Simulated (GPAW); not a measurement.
Consider O on a C site in SiC (monolayer).

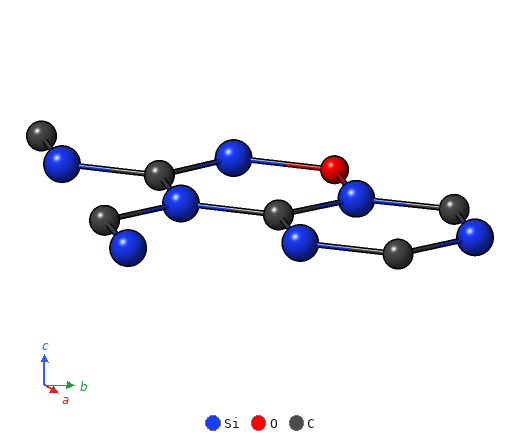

The structure (silicon blue, oxygen red, carbon dark grey).

```
Si O C
1.0
    -1.55000    8.05404    0.00000
    -7.75000    2.68468    0.00000
     0.00000    0.00000   10.40000
Si O C
7 1 6
Direct
  0.99419 0.00762 0.50000
  0.28597 0.14290 0.50000
  0.14105 0.56562 0.50000
  0.57147 0.28541 0.50000
  0.43619 0.71248 0.50000
  0.85714 0.42857 0.50000
  0.71398 0.85740 0.50000
  0.19048 0.76191 0.50000
  0.47710 0.90516 0.50000
  0.33373 0.33202 0.50000
  0.76060 0.04853 0.50000
  0.62057 0.47433 0.50000
  0.04796 0.19199 0.50000
  0.90291 0.61938 0.50000
```

Absorber: atom 8, with 3 Si at 1.85 Å (trigonal planar; the defect atom itself). Method: GPAW, PBE, excited-electron core hole (neutral cell), 14-atom cell with 8.2 Å between holes, 3×3×1 k points, dipole transitions, Gaussian full width 0.9 eV up to 4 eV, rising linearly to 3.5 eV at 25 eV.

Predict the near-edge structure at the O K edge.

Main maxima up to 20 eV above the zero (height): 0.8 eV (5.20), 3.9 eV (0.85), 5.2 eV (1.02), 8.0 eV (0.89) and 17.4 eV (1.03). A K edge sees empty p states; at this planar three-fold site they split into π* (normal to the plane) and σ* (in the plane). The total-energy difference is 541.82 eV. One term is added: -8.91 eV, since the hole is spin-paired here and a spin-polarised one costs that much less in the free atom (computed apart). The photon energy is then 532.91 eV. The functional leaves an error of a few eV in such absolute values.

The O K spectrum (energy from the lowest empty level; intensity scaled to a mean of 1 over the first 20 eV):

| E (eV) | isotropic | ε ∥ x | ε ∥ z |
| --- | --- | --- | --- |
| -2.0 | 0.00 | 0.00 | 0.00 |
| -0.5 | 0.12 | 0.05 | 0.27 |
| 1.0 | 4.43 | 6.15 | 0.99 |
| 2.5 | 1.27 | 1.64 | 0.54 |
| 4.0 | 0.83 | 1.21 | 0.06 |
| 5.5 | 0.95 | 0.83 | 1.19 |
| 7.0 | 0.75 | 0.94 | 0.37 |
| 8.5 | 0.87 | 0.84 | 0.92 |
| 10.0 | 0.80 | 0.77 | 0.84 |
| 11.5 | 0.62 | 0.53 | 0.82 |
| 13.0 | 0.43 | 0.37 | 0.56 |
| 14.5 | 0.57 | 0.65 | 0.41 |
| 16.0 | 0.81 | 0.94 | 0.54 |
| 17.5 | 1.02 | 1.19 | 0.68 |
| 19.0 | 0.76 | 0.81 | 0.64 |
| 20.5 | 0.62 | 0.64 | 0.56 |

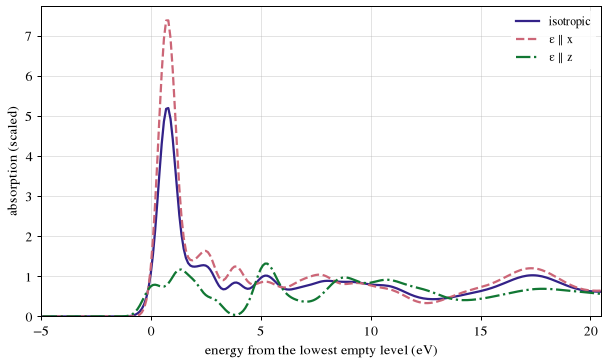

The O K edge.

The cell shows no gap over 0.35 eV; the host's own band filling, the defect's levels or the functional may be the cause. Some eV above the zero the states pass the vacuum level, and features normal to the sheet may then be states of the box. In so small a cell the defects form an ordered array, and no site is far from one. The mesh is coarse (0.29 Å⁻¹ between points), so small maxima may be mesh ripples.

What the underlying runs cost (GPAW, PBE, Si7C6O, 14 atoms, cutoff 450 eV), all on 4 MPI ranks of Arm Neoverse V1, shared host:

| run | k-mesh | spectrum's k-mesh | empty bands | core hole | wall time |
| --- | --- | --- | --- | --- | --- |
| SCF | 3×3×1 | – | – | – | 37 s |
| core-level spectrum | 2×2×1 | 3×3×1 | 170 | XCH | 2.3 min |

[Banner, clock and machine lines of the logs are left out without a mark of their own.]

[Logs are printed without paths, hosts, clocks, repeated set-up lines and the standing remarks that a program may print on its own settings, such as how far it seeks lower states.]

[Hosts, paths, dates, database ids (printed as entryN), source tags and the programs' standing remarks are cut or masked in the printed files.]

[Lists of maxima count a maximum above −3 eV only where it reaches 4 % of the highest in the window and stands out from its surroundings by 2 % of it (1.5 % where it reaches 55 %); shoulders and weaker maxima are passed over, and of the rest the first, up to two pre-edge ones and the few strongest are named.]
